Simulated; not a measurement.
# BFH5N: reaction (ligand exchange), part 2 of 4

How high is the barrier for the reaction (ligand exchange)? Relax the two ends, then run a nudged elastic band between them. Meant to form: B1–H7, H8–F2; to break: B1–F2, H8–H7. The start is a guess near the saddle point, from which both ends are pulled out.

RKS B3LYP/def2-SVP. The steps go on from the part before.

## 4. The output, continued: end point A relaxed

The log, continued:

```text
relax step  27: F+E_penalty+E_count = -4963.18105494 eV  Δ(F+E_penalty+E_count) = -2.329e-4 eV  max|allowed force component| = 2.420e-3 eV/Å  Δτ_max = 0.0140 Å  (24 SCF iters, accepted)
these checks for a lower state are left out or cut short: starts, cluster_reference, orbital_swaps, neighbouring_geometries, increment
732 factors; integrals over basis functions are off by at most 5.4e-4 eV
mean field -4963.18115051 eV, -182.3935431161 hartree, gradient 4.6e-5 eV, S^2 0.000000; 0 other end points of the search recorded, 0 dependent functions left out
the calculation of the forces begins
reference -4963.18138645 eV, -182.3935517867 hartree; 13, 13 occupied and 54, 54 virtual orbitals, 732 factors
relax step  28: F+E_penalty+E_count = -4963.18115051 eV  Δ(F+E_penalty+E_count) = -9.557e-5 eV  max|allowed force component| = 2.675e-2 eV/Å  Δτ_max = 0.0351 Å  (23 SCF iters, accepted)
these checks for a lower state are left out or cut short: starts, cluster_reference, orbital_swaps, neighbouring_geometries, increment
732 factors; integrals over basis functions are off by at most 6.2e-4 eV
mean field evaluation 160: about -4963.1843 eV, gradient 8.3e-3 eV
mean field -4963.18120881 eV, -182.3935452588 hartree, gradient 4.6e-5 eV, S^2 0.000000; 0 other end points of the search recorded, 0 dependent functions left out
the calculation of the forces begins
reference -4963.18144523 eV, -182.3935539470 hartree; 13, 13 occupied and 54, 54 virtual orbitals, 732 factors
relax step  29: F+E_penalty+E_count = -4963.18120881 eV  Δ(F+E_penalty+E_count) = -5.831e-5 eV  max|allowed force component| = 4.457e-2 eV/Å  Δτ_max = 0.0349 Å  (23 SCF iters, accepted)
these checks for a lower state are left out or cut short: starts, cluster_reference, orbital_swaps, neighbouring_geometries, increment
732 factors; integrals over basis functions are off by at most 6.7e-4 eV
mean field -4963.18128005 eV, -182.3935478766 hartree, gradient 4.6e-5 eV, S^2 0.000000; 0 other end points of the search recorded, 0 dependent functions left out
the calculation of the forces begins
reference -4963.18151671 eV, -182.3935565737 hartree; 13, 13 occupied and 54, 54 virtual orbitals, 732 factors
relax step  30: F+E_penalty+E_count = -4963.18128005 eV  Δ(F+E_penalty+E_count) = -7.123e-5 eV  max|allowed force component| = 4.516e-2 eV/Å  Δτ_max = 0.0219 Å  (23 SCF iters, accepted)
these checks for a lower state are left out or cut short: starts, cluster_reference, orbital_swaps, neighbouring_geometries, increment
733 factors; integrals over basis functions are off by at most 5.3e-4 eV
mean field -4963.18137822 eV, -182.3935514843 hartree, gradient 5.2e-5 eV, S^2 0.000000; 0 other end points of the search recorded, 0 dependent functions left out
the calculation of the forces begins
reference -4963.18161533 eV, -182.3935601980 hartree; 13, 13 occupied and 54, 54 virtual orbitals, 733 factors
relax step  31: F+E_penalty+E_count = -4963.18137822 eV  Δ(F+E_penalty+E_count) = -9.817e-5 eV  max|allowed force component| = 3.895e-2 eV/Å  Δτ_max = 0.0446 Å  (22 SCF iters, accepted)
these checks for a lower state are left out or cut short: starts, cluster_reference, orbital_swaps, neighbouring_geometries, increment
733 factors; integrals over basis functions are off by at most 5.7e-4 eV
mean field -4963.17954315 eV, -182.3934840470 hartree, gradient 2.4e-5 eV, S^2 0.000000; 0 other end points of the search recorded, 0 dependent functions left out
the calculation of the forces begins
reference -4963.17978393 eV, -182.3934928955 hartree; 13, 13 occupied and 54, 54 virtual orbitals, 733 factors
relax step  32: F+E_penalty+E_count = -4963.17954315 eV  Δ(F+E_penalty+E_count) = +1.835e-3 eV  max|allowed force component| = 2.160e-1 eV/Å  Δτ_max = 0.1513 Å  (25 SCF iters, rejected (line search))
these checks for a lower state are left out or cut short: starts, cluster_reference, orbital_swaps, neighbouring_geometries, increment
733 factors; integrals over basis functions are off by at most 5.3e-4 eV
mean field -4963.18142761 eV, -182.3935532995 hartree, gradient 4.5e-5 eV, S^2 0.000000; 0 other end points of the search recorded, 0 dependent functions left out
the calculation of the forces begins
reference -4963.18166488 eV, -182.3935620188 hartree; 13, 13 occupied and 54, 54 virtual orbitals, 733 factors
relax step  33: F+E_penalty+E_count = -4963.18142761 eV  Δ(F+E_penalty+E_count) = -4.939e-5 eV  max|allowed force component| = 1.033e-2 eV/Å  Δτ_max = 0.0103 Å  (24 SCF iters, accepted)
these checks for a lower state are left out or cut short: starts, cluster_reference, orbital_swaps, neighbouring_geometries, increment
733 factors; integrals over basis functions are off by at most 5.4e-4 eV
mean field -4963.18149463 eV, -182.3935557625 hartree, gradient 4.6e-5 eV, S^2 0.000000; 0 other end points of the search recorded, 0 dependent functions left out
the calculation of the forces begins
reference -4963.18173232 eV, -182.3935644972 hartree; 13, 13 occupied and 54, 54 virtual orbitals, 733 factors
relax step  34: F+E_penalty+E_count = -4963.18149463 eV  Δ(F+E_penalty+E_count) = -6.702e-5 eV  max|allowed force component| = 1.508e-2 eV/Å  Δτ_max = 0.0388 Å  (23 SCF iters, accepted)
733 factors; integrals over basis functions are off by at most 5.4e-4 eV
mean field evaluation 192: about -4963.1815 eV, gradient 4.6e-5 eV
mean field -4963.18149463 eV, -182.3935557625 hartree, gradient 4.6e-5 eV, S^2 0.000000; 1 other end points of the search recorded, 0 dependent functions left out
the calculation of the forces begins
reference -4963.18173232 eV, -182.3935644972 hartree; 13, 13 occupied and 54, 54 virtual orbitals, 733 factors
Total energy: -4963.18173232 eV, -182.3935644972 hartree
Atom 0 at     0.118747    -0.292989    -0.569294 Å, force    -0.001151     0.005816     0.006702 eV/Å
Atom 1 at     0.054627     0.281154     0.644048 Å, force     0.000782    -0.007149    -0.015077 eV/Å
Atom 2 at     1.364455    -0.553119    -1.136882 Å, force    -0.001259    -0.002170    -0.003827 eV/Å
Atom 3 at     2.238092    -0.327211    -0.673203 Å, force    -0.002434    -0.002280    -0.005355 eV/Å
Atom 4 at     1.470383    -0.982842    -2.047080 Å, force     0.001154     0.005376     0.013387 eV/Å
Atom 5 at    -0.908595    -0.569110    -1.138314 Å, force     0.002877     0.001040     0.004204 eV/Å
Atom 6 at    -0.167939     2.781082     2.700855 Å, force     0.000234    -0.006268    -0.004283 eV/Å
Atom 7 at    -0.135968     2.188535     2.224068 Å, force    -0.000203     0.005635     0.004248 eV/Å
Dipole moment:     0.392518    -0.189308    -0.366636 e Å
```

It took 31 s on 1 thread of Intel Xeon 6975P-C (Granite Rapids), shared host; peak memory 0.15 GiB.

The steps of the relaxation, one in 2:

| step | energy from step 1 (eV) | largest force component (eV/Å) |
| --- | --- | --- |
| 1 | 0.0000 | 1.3897 |
| 3 | -0.1719 | 0.2611 |
| 5 | -0.1937 | 0.1448 |
| 7x | -0.1960 | 0.5551 |
| 9 | -0.2009 | 0.0473 |
| 11 | -0.2045 | 0.0556 |
| 13 | -0.2105 | 0.0896 |
| 15 | -0.2134 | 0.3875 |
| 17 | -0.2191 | 0.0979 |
| 19 | -0.2209 | 0.1088 |
| 21 | -0.2221 | 0.0953 |
| 23 | -0.2229 | 0.1047 |
| 25x | -0.2227 | 0.1258 |
| 27 | -0.2237 | 0.0024 |
| 29 | -0.2238 | 0.0446 |
| 31 | -0.2240 | 0.0390 |
| 33 | -0.2240 | 0.0103 |
| 34 | -0.2241 | 0.0151 |

Step 1 is the start. 4 steps were tried and not accepted (7, 10, 25, 32; marked x where the table lists them).

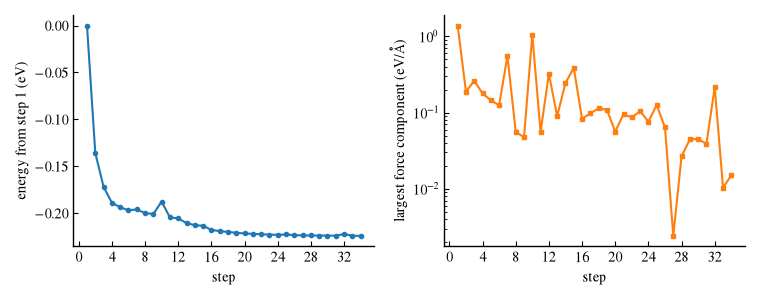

Energy and largest force along the relaxation.

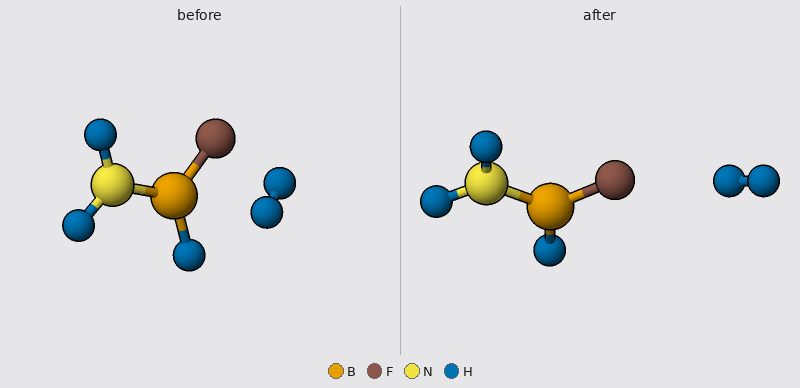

The structure before (left) and after (right), drawn at the same scale.

After: Bond lengths: B1–F2 1.344 Å, B1–N3 1.393 Å, N3–H4 1.015 Å, N3–H5 1.012 Å, B1–H6 1.206 Å. Angles: F2–B1–N3 119.4°, F2–B1–H6 118.9°, N3–B1–H6 121.8°, B1–N3–H4 122.8°, B1–N3–H5 122.6°, H4–N3–H5 114.5°.

## 5. Pulling towards end B

Springs on the bonds that form and break draw the guess towards this end; the thresholds are loose.

input.yaml

```yaml
crystal:
  periodic: [false, false, false]
  atoms:
    - { symbol: B, position_ang: [0.0, 0.0, 0.0] }
    - { symbol: F, position_ang: [0.0, 0.0, 1.67] }
    - { symbol: "N", position_ang: [1.3423, 0.0, -0.775] }
    - { symbol: H, position_ang: [1.8089, -0.9179, -1.0268] }
    - { symbol: H, position_ang: [1.7937, 0.9179, -1.0532] }
    - { symbol: H, position_ang: [-1.0305, 0.0, -0.595] }
    - { symbol: H, position_ang: [0.0668, 1.4124, 0.4698] }
    - { symbol: H, position_ang: [0.0526, 1.1131, 1.3144] }
basis:
  gaussian: { orbitals: def2-SVP }
hamiltonian:
  xc: b3lyp
relax:
  f_tol: 0.15
  max_steps: 25
  restrain:
    - { distance: [0, 6], at: 1.19, k: 30.0 }
    - { distance: [7, 1], at: 0.92, k: 30.0 }
    - { distance: [0, 1], at: 2.52, k: 30.0 }
    - { distance: [7, 6], at: 1.86, k: 30.0 }
```

Launch:

```bash
dft run input.yaml --threads 1 --pin off --max-ram 2048MiB --backend cpu --events-out ev --progress --plain --runs-dir out
```

Standard output:

```text
Warning: RAYON_NUM_THREADS=1 ignored (pool sized by the plan → 1); use --threads N
[... 8 set-up lines as earlier in the session ...]
744 factors; integrals over basis functions are off by at most 4.2e-4 eV
mean field evaluation 1: about -4953.5234 eV, gradient 5.3e1 eV
mean field evaluation 2: about -4943.3459 eV, gradient 8.3e1 eV
mean field evaluation 4: about -4958.9945 eV, gradient 5.5e0 eV
mean field evaluation 8: about -4959.0422 eV, gradient 2.9e-1 eV
mean field -4959.04249578 eV, -182.2414503603 hartree, gradient 4.7e-5 eV, S^2 0.000000; 0 other end points of the search recorded, 0 dependent functions left out
the calculation of the forces begins
reference -4959.04270682 eV, -182.2414581157 hartree; 13, 13 occupied and 54, 54 virtual orbitals, 744 factors
relax step   1: F+E_penalty+E_count = -4959.04249578 eV  Δ(F+E_penalty+E_count) = +0.000e0 eV  max|allowed force component| = 3.649e0 eV/Å  E_restraint = 27.05698439 eV  max|allowed force component, restraints' pulls added| = 3.188e1 eV/Å  Δτ_max = 0.0000 Å  (24 SCF iters, accepted)
  distance B 0 - H 6 = 1.4900 Å
  distance H 7 - F 1 = 1.1697 Å
  distance B 0 - F 1 = 1.6700 Å
  distance H 7 - H 6 = 0.8962 Å
these checks for a lower state are left out or cut short: starts, cluster_reference, orbital_swaps, neighbouring_geometries, increment
745 factors; integrals over basis functions are off by at most 1.2e-3 eV
mean field evaluation 16: about -4958.8089 eV, gradient 1.4e1 eV
mean field -4959.86115345 eV, -182.2715354747 hartree, gradient 4.2e-5 eV, S^2 0.000000; 0 other end points of the search recorded, 0 dependent functions left out
the calculation of the forces begins
reference -4959.86136434 eV, -182.2715432247 hartree; 13, 13 occupied and 54, 54 virtual orbitals, 745 factors
relax step   2: F+E_penalty+E_count = -4959.86115345 eV  Δ(F+E_penalty+E_count) = -8.187e-1 eV  max|allowed force component| = 3.896e0 eV/Å  E_restraint = 11.85227010 eV  max|allowed force component, restraints' pulls added| = 1.902e1 eV/Å  Δτ_max = 0.1950 Å  (28 SCF iters, accepted)
  distance B 0 - H 6 = 1.3845 Å
  distance H 7 - F 1 = 1.0914 Å
  distance B 0 - F 1 = 1.9211 Å
  distance H 7 - H 6 = 1.2565 Å
these checks for a lower state are left out or cut short: starts, cluster_reference, orbital_swaps, neighbouring_geometries, increment
745 factors; integrals over basis functions are off by at most 7.5e-4 eV
mean field -4960.87342515 eV, -182.3087357737 hartree, gradient 4.3e-5 eV, S^2 0.000000; 0 other end points of the search recorded, 0 dependent functions left out
the calculation of the forces begins
reference -4960.87363713 eV, -182.3087435636 hartree; 13, 13 occupied and 54, 54 virtual orbitals, 745 factors
relax step   3: F+E_penalty+E_count = -4960.87342515 eV  Δ(F+E_penalty+E_count) = -1.012e0 eV  max|allowed force component| = 2.619e0 eV/Å  E_restraint = 2.63362274 eV  max|allowed force component, restraints' pulls added| = 9.202e0 eV/Å  Δτ_max = 0.1949 Å  (28 SCF iters, accepted)
  distance B 0 - H 6 = 1.2586 Å
  distance H 7 - F 1 = 0.9501 Å
  distance B 0 - F 1 = 2.2180 Å
  distance H 7 - H 6 = 1.5793 Å
these checks for a lower state are left out or cut short: starts, cluster_reference, orbital_swaps, neighbouring_geometries, increment
744 factors; integrals over basis functions are off by at most 8.2e-4 eV
mean field evaluation 32: about -4961.3276 eV, gradient 7.8e-4 eV
mean field -4961.32760397 eV, -182.3254265372 hartree, gradient 7.1e-6 eV, S^2 0.000000; 0 other end points of the search recorded, 0 dependent functions left out
the calculation of the forces begins
reference -4961.32781531 eV, -182.3254343039 hartree; 13, 13 occupied and 54, 54 virtual orbitals, 744 factors
relax step   4: F+E_penalty+E_count = -4961.32760397 eV  Δ(F+E_penalty+E_count) = -4.542e-1 eV  max|allowed force component| = 1.648e0 eV/Å  E_restraint = 0.04049755 eV  max|allowed force component, restraints' pulls added| = 2.249e0 eV/Å  Δτ_max = 0.1946 Å  (27 SCF iters, accepted)
  distance B 0 - H 6 = 1.1924 Å
  distance H 7 - F 1 = 0.9028 Å
  distance B 0 - F 1 = 2.4873 Å
  distance H 7 - H 6 = 1.8235 Å
these checks for a lower state are left out or cut short: starts, cluster_reference, orbital_swaps, neighbouring_geometries, increment
744 factors; integrals over basis functions are off by at most 8.4e-4 eV
mean field -4961.62349185 eV, -182.3363002161 hartree, gradient 3.6e-5 eV, S^2 0.000000; 0 other end points of the search recorded, 0 dependent functions left out
the calculation of the forces begins
reference -4961.62370123 eV, -182.3363079110 hartree; 13, 13 occupied and 54, 54 virtual orbitals, 744 factors
relax step   5: F+E_penalty+E_count = -4961.62349185 eV  Δ(F+E_penalty+E_count) = -2.959e-1 eV  max|allowed force component| = 9.832e-1 eV/Å  E_restraint = 0.00954450 eV  max|allowed force component, restraints' pulls added| = 1.000e0 eV/Å  Δτ_max = 0.2000 Å  (29 SCF iters, accepted)
  distance B 0 - H 6 = 1.1979 Å
  distance H 7 - F 1 = 0.9318 Å
  distance B 0 - F 1 = 2.5054 Å
  distance H 7 - H 6 = 1.8451 Å
these checks for a lower state are left out or cut short: starts, cluster_reference, orbital_swaps, neighbouring_geometries, increment
744 factors; integrals over basis functions are off by at most 8.6e-4 eV
mean field -4961.53627620 eV, -182.3330951002 hartree, gradient 4.9e-5 eV, S^2 0.000000; 0 other end points of the search recorded, 0 dependent functions left out
the calculation of the forces begins
reference -4961.53648635 eV, -182.3331028231 hartree; 13, 13 occupied and 54, 54 virtual orbitals, 744 factors
relax step   6: F+E_penalty+E_count = -4961.53627620 eV  Δ(F+E_penalty+E_count) = +8.722e-2 eV  max|allowed force component| = 2.358e0 eV/Å  E_restraint = 0.11987475 eV  max|allowed force component, restraints' pulls added| = 4.279e0 eV/Å  Δτ_max = 0.1974 Å  (28 SCF iters, rejected (line search))
  distance B 0 - H 6 = 1.2015 Å
  distance H 7 - F 1 = 1.0003 Å
  distance B 0 - F 1 = 2.5381 Å
  distance H 7 - H 6 = 1.8928 Å
these checks for a lower state are left out or cut short: starts, cluster_reference, orbital_swaps, neighbouring_geometries, increment
744 factors; integrals over basis functions are off by at most 8.1e-4 eV
mean field -4961.72566485 eV, -182.3400550048 hartree, gradient 5.9e-5 eV, S^2 0.000000; 0 other end points of the search recorded, 0 dependent functions left out
the calculation of the forces begins
reference -4961.72587445 eV, -182.3400627076 hartree; 13, 13 occupied and 54, 54 virtual orbitals, 744 factors
relax step   7: F+E_penalty+E_count = -4961.72566485 eV  Δ(F+E_penalty+E_count) = -1.022e-1 eV  max|allowed force component| = 8.691e-1 eV/Å  E_restraint = 0.00470760 eV  max|allowed force component, restraints' pulls added| = 8.691e-1 eV/Å  Δτ_max = 0.0987 Å  (23 SCF iters, accepted)
  distance B 0 - H 6 = 1.2011 Å
  distance H 7 - F 1 = 0.9318 Å
  distance B 0 - F 1 = 2.5220 Å
  distance H 7 - H 6 = 1.8532 Å
these checks for a lower state are left out or cut short: starts, cluster_reference, orbital_swaps, neighbouring_geometries, increment
744 factors; integrals over basis functions are off by at most 7.8e-4 eV
mean field -4961.80959410 eV, -182.3431393480 hartree, gradient 5.5e-5 eV, S^2 0.000000; 0 other end points of the search recorded, 0 dependent functions left out
the calculation of the forces begins
reference -4961.80980263 eV, -182.3431470111 hartree; 13, 13 occupied and 54, 54 virtual orbitals, 744 factors
relax step   8: F+E_penalty+E_count = -4961.80959410 eV  Δ(F+E_penalty+E_count) = -8.393e-2 eV  max|allowed force component| = 5.105e-1 eV/Å  E_restraint = 0.00506313 eV  max|allowed force component, restraints' pulls added| = 4.339e-1 eV/Å  Δτ_max = 0.1000 Å  (23 SCF iters, accepted)
  distance B 0 - H 6 = 1.2035 Å
  distance H 7 - F 1 = 0.9289 Å
  distance B 0 - F 1 = 2.5281 Å
  distance H 7 - H 6 = 1.8565 Å
these checks for a lower state are left out or cut short: starts, cluster_reference, orbital_swaps, neighbouring_geometries, increment
744 factors; integrals over basis functions are off by at most 7.5e-4 eV
mean field -4961.82296041 eV, -182.3436305507 hartree, gradient 8.4e-5 eV, S^2 0.000000; 0 other end points of the search recorded, 0 dependent functions left out
the calculation of the forces begins
reference -4961.82316911 eV, -182.3436382203 hartree; 13, 13 occupied and 54, 54 virtual orbitals, 744 factors
relax step   9: F+E_penalty+E_count = -4961.82296041 eV  Δ(F+E_penalty+E_count) = -1.337e-2 eV  max|allowed force component| = 4.436e-1 eV/Å  E_restraint = 0.00435477 eV  max|allowed force component, restraints' pulls added| = 3.722e-1 eV/Å  Δτ_max = 0.0875 Å  (24 SCF iters, accepted)
  distance B 0 - H 6 = 1.2016 Å
  distance H 7 - F 1 = 0.9263 Å
  distance B 0 - F 1 = 2.5303 Å
  distance H 7 - H 6 = 1.8566 Å
these checks for a lower state are left out or cut short: starts, cluster_reference, orbital_swaps, neighbouring_geometries, increment
744 factors; integrals over basis functions are off by at most 7.4e-4 eV
mean field evaluation 64: about -4961.8258 eV, gradient 2.7e-2 eV
mean field -4961.82583004 eV, -182.3437360075 hartree, gradient 4.0e-5 eV, S^2 0.000000; 0 other end points of the search recorded, 0 dependent functions left out
the calculation of the forces begins
reference -4961.82603834 eV, -182.3437436625 hartree; 13, 13 occupied and 54, 54 virtual orbitals, 744 factors
relax step  10: F+E_penalty+E_count = -4961.82583004 eV  Δ(F+E_penalty+E_count) = -2.870e-3 eV  max|allowed force component| = 4.195e-1 eV/Å  E_restraint = 0.00399445 eV  max|allowed force component, restraints' pulls added| = 4.306e-2 eV/Å  Δτ_max = 0.0321 Å  (24 SCF iters, accepted)
  distance B 0 - H 6 = 1.2012 Å
  distance H 7 - F 1 = 0.9260 Å
  distance B 0 - F 1 = 2.5297 Å
  distance H 7 - H 6 = 1.8570 Å
744 factors; integrals over basis functions are off by at most 7.4e-4 eV
mean field -4961.82583004 eV, -182.3437360075 hartree, gradient 4.0e-5 eV, S^2 0.000000; 1 other end points of the search recorded, 0 dependent functions left out
the calculation of the forces begins
reference -4961.82603834 eV, -182.3437436625 hartree; 13, 13 occupied and 54, 54 virtual orbitals, 744 factors
Total energy: -4961.82603834 eV, -182.3437436625 hartree
Atom 0 at     0.069173     0.420569    -0.398700 Å, force     0.000186    -0.296735    -0.419508 eV/Å
Atom 1 at     0.086437     0.099289     2.110477 Å, force     0.041837    -0.201170     0.363983 eV/Å
Atom 2 at     1.321892     0.062873    -0.876890 Å, force     0.011571     0.034466     0.010736 eV/Å
Atom 3 at     1.523301    -0.853818    -1.258754 Å, force     0.008346    -0.003625    -0.002904 eV/Å
Atom 4 at     2.133830     0.666512    -0.821720 Å, force     0.012047    -0.010626    -0.005573 eV/Å
Atom 5 at    -0.861682    -0.332709    -0.516307 Å, force    -0.010504    -0.013701     0.013224 eV/Å
Atom 6 at    -0.091942     1.539472     0.007604 Å, force    -0.024416     0.303639     0.202286 eV/Å
Atom 7 at    -0.147208     0.923312     1.758490 Å, force    -0.039068     0.187753    -0.162244 eV/Å
Dipole moment:     0.333597     0.157649    -0.241949 e Å
```

It took 10 s on 1 thread of Intel Xeon 6975P-C (Granite Rapids), shared host; peak memory 0.15 GiB.

The steps of the relaxation:

| step | energy from step 1 (eV) | largest force component (eV/Å) |
| --- | --- | --- |
| 1 | 0.0000 | 3.6486 |
| 2 | -0.8187 | 3.8961 |
| 3 | -1.8309 | 2.6190 |
| 4 | -2.2851 | 1.6480 |
| 5 | -2.5810 | 0.9832 |
| 6x | -2.4938 | 2.3576 |
| 7 | -2.6832 | 0.8691 |
| 8 | -2.7671 | 0.5105 |
| 9 | -2.7805 | 0.4436 |
| 10 | -2.7833 | 0.4195 |

Step 1 is the start. 1 step was tried and not accepted (6; marked x where the table lists them). Energies and forces in the table leave out the springs, which the log lists apart; the run stops on the force with the springs' pull added.

After: Bond lengths: B1–N3 1.388 Å, N3–H4 1.013 Å, N3–H5 1.013 Å, B1–H6 1.203 Å, B1–H7 1.201 Å, F2–H8 0.926 Å. Angles: B1–N3–H4 122.9°, B1–N3–H5 123.4°, H4–N3–H5 113.6°, N3–B1–H6 120.2°, N3–B1–H7 118.5°, H6–B1–H7 120.8°.

Pairs that crossed the distance rule for bonds on the way: came closer B1–H7, F2–H8; moved apart B1–F2, H7–H8.

(Part 2 of 4 ends here.)
